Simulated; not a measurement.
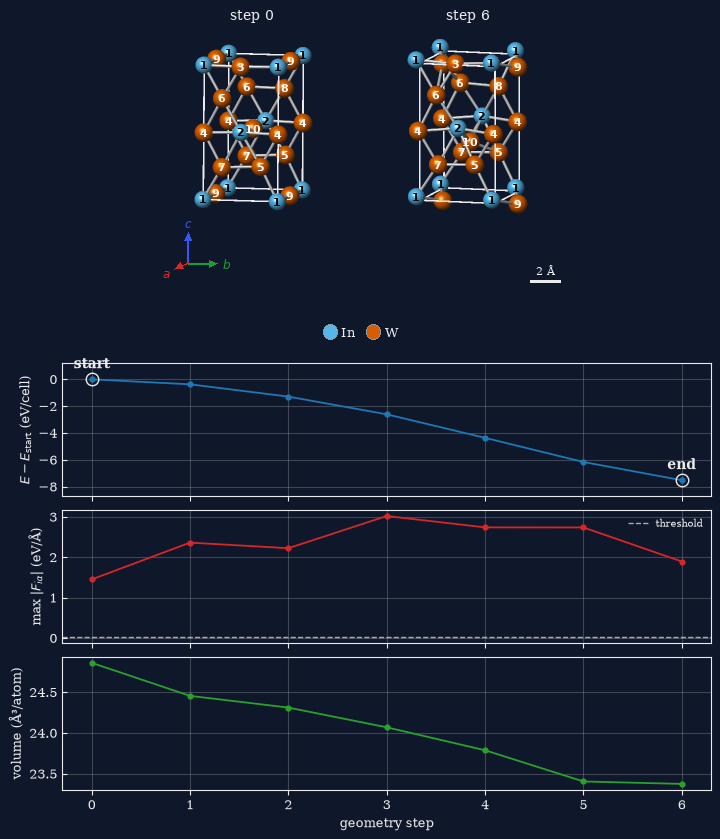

First and last geometry of a relaxation of a crystal of InW4 (a generated structure, set up in P1) (coarse preliminary run), with the history of the run. A ball-and-stick model of the cell of the calculation, seen slightly off an axis.

The calculation used an electronic-structure code, DFT PBE, scalar-relativistic, plane waves, PAW. Set-up: plane-wave cutoff 420 eV; k-point mesh 4 × 4 × 4; occupations gaussian; smearing width 0.2 eV; no spin polarisation; cell and atoms relaxed; force threshold 0.025 eV/Å; at most 60 steps.

What do the curves and the structures tell?

Answer. The run was cut off at its time limit before the relaxation converged, so the last structure is only a point on the way. The energy falls by 7.516 eV per cell of the calculation in 6 geometry steps. Largest force component: 1.5 eV/Å at the start, 1.9 eV/Å at the end. Pressure: 0.35 GPa at the start and 1.96 GPa at the end. The atom that moves furthest relative to the cell is W10 (1.01 Å along [−2 0 −3]). Largest moves by element: W 1.01 Å, In 0.38 Å. The drawn cell changes as follows: a 5.047 → 4.661 Å (−7.6 %), b 5.337 → 5.372 Å (+0.7 %), c 9.236 → 9.367 Å (+1.4 %), α 88.5° → 90.3°, β 91.2° → 93.8°, γ 90.7° → 92.8°; the volume changes by −6.0 %. Among the contacts that change: W7–W10 3.620 → 2.451 Å, W5–W10 3.582 → 2.579 Å, W3–W9 3.553 → 2.598 Å, W6–W9 3.617 → 2.837 Å. New bonds form: W3–W9 (3.55 → 2.60 Å), W5–W10 (3.58 → 2.58 Å), W6–W9 (3.61 → 2.99 Å), W6–W9 (3.62 → 2.84 Å). Bond angles that change, for instance: In1–W9–In1 178.2° → 125.0°, In2–W10–In2 172.6° → 119.8°, In1–W8–In2 176.2° → 154.2°. The space group stays P1 (No. 1). Cost: 9.7 min on 1 thread of Intel(R) Xeon(R) Processor @ 2.70GHz (shared host), peak memory 0.82 GiB.

| step | E − E(0), meV/atom | largest force component, eV/Å | pressure, GPa | volume, Å³/atom |
| --- | --- | --- | --- | --- |
| 0 | 0.00 | 1.4530 | 0.35 | 24.861 |
| 1 | -37.20 | 2.3635 | 0.35 | 24.456 |
| 2 | -128.70 | 2.2251 | 0.31 | 24.312 |
| 3 | -260.63 | 3.0215 | 0.60 | 24.070 |
| 4 | -435.97 | 2.7404 | 1.26 | 23.789 |
| 5 | -615.73 | 2.7389 | 2.86 | 23.406 |
| 6 | -751.60 | 1.8963 | 1.96 | 23.376 |
